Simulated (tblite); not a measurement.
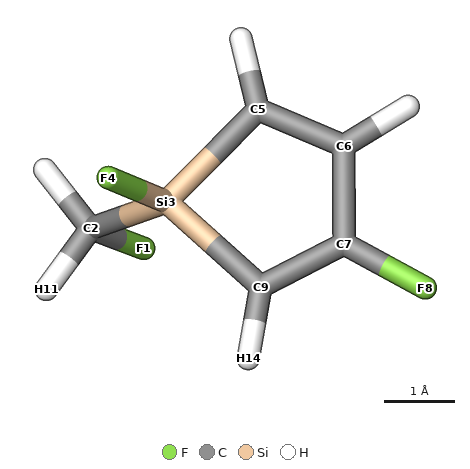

Fig. 1: The input geometry (stick view, seen at a tilt; atoms are numbered from 1 in the order of the input).

**Geometry relaxation, with input and output: C₅H₅F₃Si (part 1 of 2)**

The run: geometry relaxation of C₅H₅F₃Si. Method and program: GFN2-xTB geometry optimisation, gas phase (tblite 0.8.0).

It belongs to a series of runs on one base structure; here: constitutional isomer.

**The program's output**
```
step      E/eV     max force
  0    -793.36860    1.811
  1    -793.45419    0.527
  2    -793.48100    0.569
  3    -793.51120    0.565
  4    -793.53440    0.535
  5    -793.54962    0.311
  6    -793.55870    0.273
  7    -793.56435    0.209
  8    -793.56854    0.187
  9    -793.57168    0.129
 10    -793.57338    0.114
 11    -793.57438    0.104
 12    -793.57553    0.099
 13    -793.57712    0.104
 14    -793.57893    0.116
 15    -793.58040    0.105
 16    -793.58139    0.082
 17    -793.58208    0.064
 18    -793.58255    0.052
 19    -793.58287    0.044
 20    -793.58311    0.044
 21    -793.58332    0.043
 22    -793.58349    0.034
 23    -793.58358    0.024
 24    -793.58363    0.021
 25    -793.58368    0.021
 26    -793.58373    0.016
 27    -793.58376    0.011
 28    -793.58377    0.006
```

**Trajectory as extended XYZ (Å, eV, eV/Å), 29 frames, from step=0 to step=28**
```
14
Properties=species:S:1:pos:R:3:forces:R:3 step=0 energy=-793.36860
F    -1.9388    0.0710   -1.6680   -0.0650   0.2590  -0.6320
C    -2.1444   -0.4160   -0.4198   -1.3450  -0.5300   0.1320
Si   -0.5837   -0.3569    0.5533    1.7040   0.6120  -0.0370
F    -0.7681   -0.9113    2.0275   -0.4450  -0.4940   1.0270
C     0.3015    1.2973    0.6373    0.1730   0.0650  -0.1550
C     1.5418    1.1815    0.1250   -0.4730   0.6930   0.4100
C     1.8839   -0.1459   -0.3411   -0.3380  -0.8580  -0.0730
F     3.1007   -0.3955   -0.8563   -0.1460   0.2480   0.1050
C     0.9430   -1.0954   -0.2140    0.1730  -0.3310  -0.2200
H    -2.9396    0.1708    0.0545   -0.0400   0.0290  -0.1710
H    -2.5137   -1.4452   -0.5221   -0.0580   0.0920  -0.1000
H    -0.1643    2.1816    1.0356    0.4550   0.2630  -0.0920
H     2.2591    1.9907    0.0729   -0.0340  -0.1410  -0.0530
H     1.0220   -2.1271   -0.5068    0.4390   0.0930  -0.1400
14
Properties=species:S:1:pos:R:3:forces:R:3 step=1 energy=-793.45419
F    -1.9397    0.0747   -1.6770   -0.1820   0.0550  -0.1760
C    -2.1636   -0.4236   -0.4179   -0.1100  -0.0710   0.0340
Si   -0.5593   -0.3481    0.5527    0.3040   0.0390   0.2780
F    -0.7744   -0.9183    2.0422   -0.2990  -0.2200   0.3580
C     0.3040    1.2982    0.6351   -0.1410   0.4520   0.1090
C     1.5350    1.1914    0.1308    0.1220  -0.0520  -0.0230
C     1.8790   -0.1582   -0.3422   -0.0210   0.0660   0.0400
F     3.0986   -0.3920   -0.8548   -0.1320   0.2110   0.0850
C     0.9455   -1.1001   -0.2172    0.0580  -0.4910  -0.1810
H    -2.9402    0.1712    0.0521   -0.2450   0.1390  -0.0650
H    -2.5146   -1.4439   -0.5235   -0.1930  -0.2130  -0.1360
H    -0.1578    2.1854    1.0343    0.4030   0.2200  -0.0890
H     2.2586    1.9886    0.0721    0.0330  -0.0330  -0.0530
H     1.0283   -2.1258   -0.5088    0.4040  -0.1030  -0.1810
14
Properties=species:S:1:pos:R:3:forces:R:3 step=2 energy=-793.48100
F    -1.9432    0.0765   -1.6821   -0.2060  -0.0390   0.0420
C    -2.1696   -0.4265   -0.4169    0.1680   0.0510  -0.0120
Si   -0.5487   -0.3456    0.5576   -0.1230  -0.1380   0.3040
F    -0.7812   -0.9238    2.0517   -0.2310  -0.1110   0.1100
C     0.3019    1.3066    0.6366    0.1920   0.1240  -0.0550
C     1.5358    1.1926    0.1316   -0.0670  -0.1420   0.0130
C     1.8776   -0.1595   -0.3416   -0.1600   0.0270   0.0860
F     3.0957   -0.3874   -0.8529   -0.0350   0.1870   0.0380
C     0.9470   -1.1099   -0.2211    0.1190   0.0180  -0.0400
H    -2.9447    0.1738    0.0504   -0.2070   0.0940  -0.0730
H    -2.5182   -1.4475   -0.5263   -0.1760  -0.1700  -0.1210
H    -0.1492    2.1901    1.0324    0.2560   0.4330   0.0140
H     2.2591    1.9876    0.0710    0.0750  -0.0010  -0.0640
H     1.0369   -2.1274   -0.5125    0.3940  -0.3330  -0.2410
14
Properties=species:S:1:pos:R:3:forces:R:3 step=3 energy=-793.51120
F    -1.9516    0.0777   -1.6872   -0.1840  -0.1210   0.2380
C    -2.1742   -0.4291   -0.4160    0.2450   0.0860  -0.0160
Si   -0.5381   -0.3452    0.5695   -0.4630  -0.2380   0.2200
F    -0.7940   -0.9326    2.0655   -0.1480  -0.0030  -0.1220
C     0.3054    1.3172    0.6361   -0.0450  -0.0820   0.0620
C     1.5336    1.1918    0.1338    0.2230  -0.0940  -0.1060
C     1.8716   -0.1623   -0.3392    0.0680   0.1860   0.0400
F     3.0920   -0.3781   -0.8501    0.0100   0.1590   0.0050
C     0.9518   -1.1191   -0.2261   -0.1120  -0.0200   0.1000
H    -2.9540    0.1785    0.0467   -0.0610  -0.0350  -0.1100
H    -2.5260   -1.4546   -0.5320   -0.0910   0.0280  -0.0680
H    -0.1340    2.2058    1.0308    0.1950   0.4280   0.0250
H     2.2613    1.9863    0.0683    0.0330  -0.0760  -0.0740
H     1.0554   -2.1368   -0.5222    0.3310  -0.2180  -0.1940
14
Properties=species:S:1:pos:R:3:forces:R:3 step=4 energy=-793.53440
F    -1.9621    0.0768   -1.6878   -0.1120  -0.1290   0.2630
C    -2.1760   -0.4308   -0.4152    0.1510   0.0500   0.0240
Si   -0.5352   -0.3483    0.5832   -0.4900  -0.2100   0.0390
F    -0.8083   -0.9409    2.0763   -0.1050   0.0410  -0.1990
C     0.3059    1.3249    0.6376    0.0820  -0.1770   0.0540
C     1.5369    1.1909    0.1336   -0.0870  -0.1040  -0.0070
C     1.8684   -0.1617   -0.3369   -0.0420   0.0230   0.0410
F     3.0887   -0.3668   -0.8474    0.0960   0.0990  -0.0500
C     0.9530   -1.1293   -0.2287   -0.0420   0.1420   0.1650
H    -2.9626    0.1815    0.0410    0.0550  -0.1320  -0.1080
H    -2.5342   -1.4594   -0.5381   -0.0120   0.1790  -0.0060
H    -0.1166    2.2271    1.0296    0.1810   0.2730  -0.0150
H     2.2635    1.9832    0.0645    0.0840  -0.0340  -0.0870
H     1.0779   -2.1478   -0.5339    0.2410  -0.0210  -0.1120
14
Properties=species:S:1:pos:R:3:forces:R:3 step=5 energy=-793.54962
F    -1.9715    0.0743   -1.6844   -0.0240  -0.0790   0.1580
C    -2.1762   -0.4317   -0.4138    0.0210  -0.0010   0.0550
Si   -0.5401   -0.3535    0.5930   -0.2750  -0.0740  -0.1260
F    -0.8207   -0.9464    2.0815   -0.1000   0.0300  -0.1630
C     0.3076    1.3282    0.6399   -0.0630  -0.1580   0.1370
C     1.5364    1.1886    0.1340   -0.0400  -0.0140  -0.0040
C     1.8649   -0.1618   -0.3345    0.0020  -0.0420   0.0080
F     3.0880   -0.3570   -0.8465    0.0560   0.0560  -0.0490
C     0.9536   -1.1350   -0.2280   -0.0370   0.0910   0.1680
H    -2.9677    0.1812    0.0350    0.0790  -0.1480  -0.0520
H    -2.5401   -1.4593   -0.5425    0.0200   0.1920   0.0410
H    -0.1000    2.2460    1.0278    0.1920   0.0590  -0.0710
H     2.2667    1.9805    0.0601    0.0230  -0.0920  -0.0810
H     1.0984   -2.1545   -0.5439    0.1450   0.1790  -0.0200
14
Properties=species:S:1:pos:R:3:forces:R:3 step=6 energy=-793.55870
F    -1.9771    0.0714   -1.6797    0.0410  -0.0130   0.0140
C    -2.1758   -0.4323   -0.4119   -0.0670  -0.0300   0.0500
Si   -0.5479   -0.3576    0.5960   -0.0200   0.0420  -0.1680
F    -0.8298   -0.9491    2.0813   -0.1130   0.0030  -0.1030
C     0.3068    1.3273    0.6442    0.0000  -0.1140   0.1000
C     1.5358    1.1871    0.1339   -0.1330  -0.0150   0.0430
C     1.8633   -0.1625   -0.3330    0.0340  -0.0090   0.0040
F     3.0885   -0.3504   -0.8468   -0.0010   0.0180  -0.0350
C     0.9532   -1.1367   -0.2244   -0.0110   0.0170   0.1190
H    -2.9692    0.1782    0.0308    0.0290  -0.0980   0.0270
H    -2.5432   -1.4558   -0.5442    0.0100   0.0970   0.0620
H    -0.0868    2.2575    1.0254    0.1650  -0.0630  -0.0820
H     2.2688    1.9770    0.0561   -0.0080  -0.0960  -0.0690
H     1.1127   -2.1547   -0.5499    0.0730   0.2600   0.0390
14
Properties=species:S:1:pos:R:3:forces:R:3 step=7 energy=-793.56435
F    -1.9794    0.0693   -1.6763    0.0660   0.0300  -0.0780
C    -2.1760   -0.4328   -0.4100   -0.0910  -0.0230   0.0080
Si   -0.5538   -0.3596    0.5944    0.1420   0.0850  -0.1140
F    -0.8369   -0.9501    2.0783   -0.1210  -0.0130  -0.0690
C     0.3067    1.3241    0.6485   -0.0550  -0.0280   0.0960
C     1.5329    1.1854    0.1346    0.0020  -0.0050   0.0090
C     1.8633   -0.1624   -0.3320   -0.0210  -0.0300   0.0210
F     3.0889   -0.3464   -0.8477   -0.0370  -0.0010  -0.0220
C     0.9526   -1.1370   -0.2197    0.0660   0.0640   0.0640
H    -2.9695    0.1746    0.0291   -0.0370  -0.0300   0.0880
H    -2.5447   -1.4520   -0.5438   -0.0160  -0.0240   0.0620
H    -0.0765    2.2629    1.0225    0.1260  -0.1200  -0.0680
H     2.2699    1.9732    0.0524   -0.0590  -0.1050  -0.0490
H     1.1220   -2.1497   -0.5524    0.0360   0.2000   0.0500
14
Properties=species:S:1:pos:R:3:forces:R:3 step=8 energy=-793.56854
F    -1.9798    0.0682   -1.6748    0.0560   0.0430  -0.1030
C    -2.1772   -0.4332   -0.4087   -0.0670  -0.0020  -0.0370
Si   -0.5565   -0.3598    0.5912    0.1670   0.0810  -0.0230
F    -0.8442   -0.9508    2.0740   -0.1190  -0.0200  -0.0610
C     0.3055    1.3208    0.6534    0.0710  -0.0020   0.0050
C     1.5313    1.1838    0.1350   -0.0430  -0.0290   0.0340
C     1.8626   -0.1628   -0.3308    0.0690   0.0810   0.0130
F     3.0886   -0.3437   -0.8490   -0.0680  -0.0150  -0.0090
C     0.9535   -1.1348   -0.2148    0.0300  -0.0320   0.0170
H    -2.9703    0.1713    0.0297   -0.0770   0.0220   0.1160
H    -2.5460   -1.4497   -0.5422   -0.0340  -0.1090   0.0520
H    -0.0670    2.2645    1.0193    0.0540  -0.0800  -0.0180
H     2.2695    1.9684    0.0489   -0.0500  -0.0570  -0.0350
H     1.1292   -2.1427   -0.5533    0.0120   0.1180   0.0490
14
Properties=species:S:1:pos:R:3:forces:R:3 step=9 energy=-793.57168
F    -1.9792    0.0679   -1.6752    0.0230   0.0310  -0.0720
C    -2.1791   -0.4335   -0.4084   -0.0240   0.0160  -0.0530
Si   -0.5561   -0.3588    0.5885    0.0830   0.0300   0.0350
F    -0.8523   -0.9517    2.0693   -0.1100  -0.0180  -0.0590
C     0.3065    1.3180    0.6571    0.0200   0.0490   0.0030
C     1.5288    1.1819    0.1360    0.1040  -0.0110  -0.0140
C     1.8637   -0.1613   -0.3296   -0.0090   0.0150   0.0250
F     3.0872   -0.3417   -0.8501   -0.0300  -0.0180  -0.0190
C     0.9546   -1.1339   -0.2105    0.0840   0.0620  -0.0080
H    -2.9724    0.1690    0.0322   -0.0700   0.0380   0.0990
H    -2.5477   -1.4498   -0.5401   -0.0300  -0.1200   0.0380
H    -0.0584    2.2649    1.0166   -0.0030  -0.0390   0.0230
H     2.2683    1.9636    0.0453   -0.0440  -0.0110  -0.0210
H     1.1354   -2.1352   -0.5533    0.0070  -0.0230   0.0220
14
Properties=species:S:1:pos:R:3:forces:R:3 step=10 energy=-793.57338
F    -1.9787    0.0683   -1.6768   -0.0110   0.0080  -0.0200
C    -2.1809   -0.4336   -0.4091    0.0000   0.0130  -0.0360
Si   -0.5542   -0.3577    0.5878   -0.0170   0.0010   0.0330
F    -0.8590   -0.9527    2.0660   -0.0990  -0.0180  -0.0530
C     0.3074    1.3175    0.6593    0.0780   0.0260  -0.0340
C     1.5294    1.1809    0.1364    0.0450  -0.0040   0.0080
C     1.8639   -0.1605   -0.3285    0.0530   0.0450   0.0040
F     3.0859   -0.3408   -0.8511    0.0000  -0.0200  -0.0280
C     0.9568   -1.1324   -0.2084    0.0210  -0.0090  -0.0090
H    -2.9748    0.1684    0.0351   -0.0270   0.0170   0.0550
H    -2.5493   -1.4519   -0.5383   -0.0090  -0.0640   0.0270
H    -0.0534    2.2648    1.0155   -0.0410   0.0150   0.0530
H     2.2670    1.9609    0.0429    0.0050   0.0490  -0.0200
H     1.1393   -2.1318   -0.5531    0.0020  -0.0580   0.0190
14
Properties=species:S:1:pos:R:3:forces:R:3 step=11 energy=-793.57438
F    -1.9788    0.0687   -1.6781   -0.0330  -0.0090   0.0150
C    -2.1821   -0.4335   -0.4100    0.0040   0.0020  -0.0070
Si   -0.5532   -0.3569    0.5881   -0.0550  -0.0090  -0.0010
F    -0.8645   -0.9538    2.0638   -0.0940  -0.0200  -0.0400
C     0.3092    1.3179    0.6598    0.0380   0.0190  -0.0160
C     1.5304    1.1804    0.1369    0.0540   0.0190   0.0010
C     1.8649   -0.1595   -0.3278    0.0280  -0.0060  -0.0020
F     3.0852   -0.3405   -0.8521    0.0340  -0.0170  -0.0380
C     0.9584   -1.1321   -0.2076    0.0130   0.0040   0.0000
H    -2.9766    0.1685    0.0375    0.0130  -0.0090   0.0150
H    -2.5503   -1.4542   -0.5370    0.0110  -0.0040   0.0200
H    -0.0514    2.2652    1.0159   -0.0420   0.0180   0.0540
H     2.2665    1.9604    0.0413    0.0300   0.0720  -0.0180
H     1.1416   -2.1311   -0.5527    0.0000  -0.0610   0.0180
14
Properties=species:S:1:pos:R:3:forces:R:3 step=12 energy=-793.57553
F    -1.9796    0.0690   -1.6793   -0.0560  -0.0230   0.0400
C    -2.1835   -0.4335   -0.4110    0.0060  -0.0110   0.0270
Si   -0.5530   -0.3562    0.5882   -0.0540  -0.0030  -0.0370
F    -0.8724   -0.9554    2.0605   -0.0870  -0.0210  -0.0250
C     0.3117    1.3188    0.6602    0.0100   0.0020  -0.0020
C     1.5328    1.1804    0.1373    0.0260   0.0390   0.0020
C     1.8665   -0.1587   -0.3272    0.0230  -0.0340  -0.0140
F     3.0852   -0.3406   -0.8540    0.0530  -0.0140  -0.0400
C     0.9603   -1.1317   -0.2067   -0.0100  -0.0110   0.0080
H    -2.9782    0.1683    0.0404    0.0470  -0.0320  -0.0240
H    -2.5512   -1.4566   -0.5351    0.0270   0.0520   0.0100
H    -0.0500    2.2657    1.0173   -0.0320   0.0090   0.0450
H     2.2666    1.9613    0.0392    0.0520   0.0830  -0.0160
H     1.1441   -2.1314   -0.5519   -0.0060  -0.0350   0.0250
14
Properties=species:S:1:pos:R:3:forces:R:3 step=13 energy=-793.57712
F    -1.9817    0.0689   -1.6803   -0.0810  -0.0340   0.0540
C    -2.1853   -0.4336   -0.4120    0.0140  -0.0220   0.0620
Si   -0.5537   -0.3551    0.5872   -0.0160   0.0060  -0.0590
F    -0.8861   -0.9581    2.0548   -0.0740  -0.0190  -0.0110
C     0.3156    1.3199    0.6609   -0.0260  -0.0120   0.0160
C     1.5367    1.1811    0.1380   -0.0010   0.0550  -0.0050
C     1.8695   -0.1581   -0.3266    0.0040  -0.0570  -0.0230
F     3.0862   -0.3411   -0.8576    0.0560  -0.0090  -0.0310
C     0.9630   -1.1311   -0.2050   -0.0210  -0.0160   0.0120
H    -2.9796    0.1672    0.0444    0.0700  -0.0460  -0.0620
H    -2.5518   -1.4590   -0.5320    0.0380   0.0970  -0.0050
H    -0.0485    2.2663    1.0202   -0.0100  -0.0150   0.0250
H     2.2677    1.9642    0.0356    0.0600   0.0740  -0.0070
H     1.1473   -2.1320   -0.5499   -0.0140  -0.0010   0.0340
14
Properties=species:S:1:pos:R:3:forces:R:3 step=14 energy=-793.57893
F    -1.9857    0.0681   -1.6805   -0.1000  -0.0360   0.0460
C    -2.1869   -0.4340   -0.4122    0.0310  -0.0220   0.0760
Si   -0.5547   -0.3535    0.5849    0.0430   0.0120  -0.0460
F    -0.9045   -0.9616    2.0468   -0.0530  -0.0120  -0.0080
C     0.3200    1.3208    0.6621   -0.0400  -0.0220   0.0240
C     1.5416    1.1827    0.1387   -0.0280   0.0530  -0.0190
C     1.8735   -0.1578   -0.3262   -0.0120  -0.0450  -0.0290
F     3.0883   -0.3422   -0.8628    0.0330  -0.0020  -0.0080
C     0.9661   -1.1304   -0.2025   -0.0180  -0.0150   0.0110
H    -2.9802    0.1651    0.0486    0.0680  -0.0400  -0.0790
H    -2.5519   -1.4606   -0.5280    0.0390   0.1040  -0.0200
H    -0.0469    2.2662    1.0244    0.0140  -0.0400   0.0040
H     2.2699    1.9690    0.0310    0.0470   0.0390   0.0070
H     1.1509   -2.1325   -0.5464   -0.0230   0.0270   0.0400
14
Properties=species:S:1:pos:R:3:forces:R:3 step=15 energy=-793.58040
F    -1.9909    0.0668   -1.6799   -0.1000  -0.0260   0.0180
C    -2.1874   -0.4344   -0.4112    0.0470  -0.0090   0.0560
Si   -0.5552   -0.3521    0.5823    0.0810   0.0070  -0.0060
F    -0.9212   -0.9646    2.0393   -0.0300  -0.0020  -0.0120
C     0.3235    1.3211    0.6633   -0.0260  -0.0220   0.0170
C     1.5455    1.1849    0.1388   -0.0360   0.0300  -0.0340
C     1.8768   -0.1580   -0.3263   -0.0220  -0.0070  -0.0280
F     3.0905   -0.3433   -0.8673   -0.0020   0.0040   0.0170
C     0.9685   -1.1298   -0.2001   -0.0010  -0.0020   0.0040
H    -2.9795    0.1627    0.0511    0.0410  -0.0150  -0.0610
H    -2.5513   -1.4603   -0.5249    0.0290   0.0630  -0.0250
H    -0.0457    2.2652    1.0282    0.0260  -0.0480  -0.0070
H     2.2724    1.9738    0.0273    0.0160  -0.0060   0.0210
H     1.1532   -2.1325   -0.5426   -0.0260   0.0310   0.0380
```

Time and hardware: the GFN2-xTB geometry optimisation behind this (14 atoms in its input) took 0.65 s of wall time on one thread of Intel Xeon at 2.5 GHz, with a peak memory of 0.18 GiB. The host was shared, so the time is rough.
